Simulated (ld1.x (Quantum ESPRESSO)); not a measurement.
Input of ld1.x (Quantum ESPRESSO) 7.5:

```
 &input
   title='H', zed=1., rel=1, dft='PBE', iswitch=3,
   config='1s1 2p-2',
   nld=2, rlderiv=1.25, eminld=-2.0, emaxld=5.0, deld=0.02
 /
 &inputp
   pseudotype=3, lpaw=.true., tm=.true., lloc=-2, rcloc=1.05,
   nlcc=.false.,
   which_augfun='PSQ', rmatch_augfun=0.65,
   file_pseudopw='H.UPF', file_wfcaegen='ae.wfc', file_wfcncgen='nc.wfc', file_beta='beta', file_chi='chi', file_wfcusgen='us.wfc'
 /
3
1S  1  0   1.00   0.00  0.85  1.00  0.0
1S  1  0   0.00   0.20  0.85  1.00  0.0
2P  2  1  -2.00  -0.15  1.00  1.15  0.0
 &test
   configts(1)='1s1'
 /
```

Command:
```bash
ld1.x < H.in > H.out
```

Functional and relativity: PBE, scalar-relativistic.

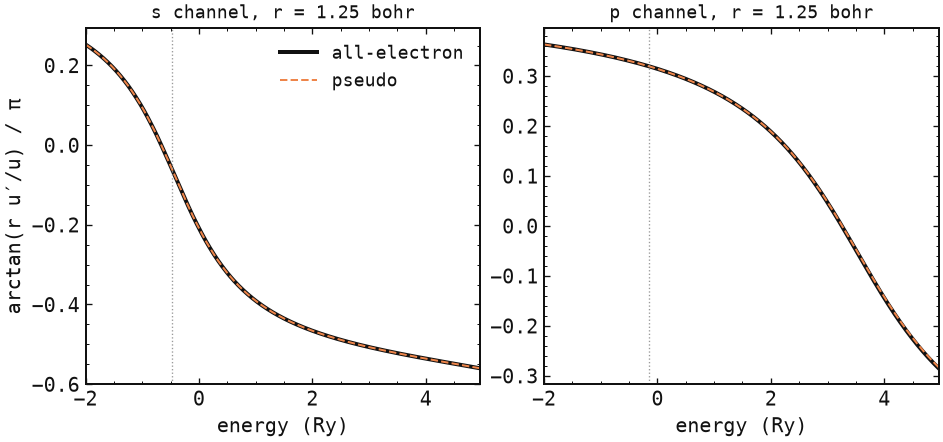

Unwrapped phase arctan(r u′/u) in units of π against energy, all-electron (solid) and pseudo (dashed); the pseudo phase is matched to the all-electron one at the reference energy. Here u = r R(r). The dotted line marks the reference energy of the channel.

> Give the range of good agreement (0.05 rad in phase) for each channel.

s: over the whole range drawn; p: over the whole range drawn.

> Where are the poles, the energies at which the radial function vanishes at the test radius? (There the phase passes a half-integer multiple of π.)

s: all-electron at 2.8 Ry, pseudo at 2.8 Ry; p: all-electron at no energy in the range, pseudo at no energy in the range.

Run time: the run behind this needed 1.6 s (wall time) on one thread (processor not recorded).
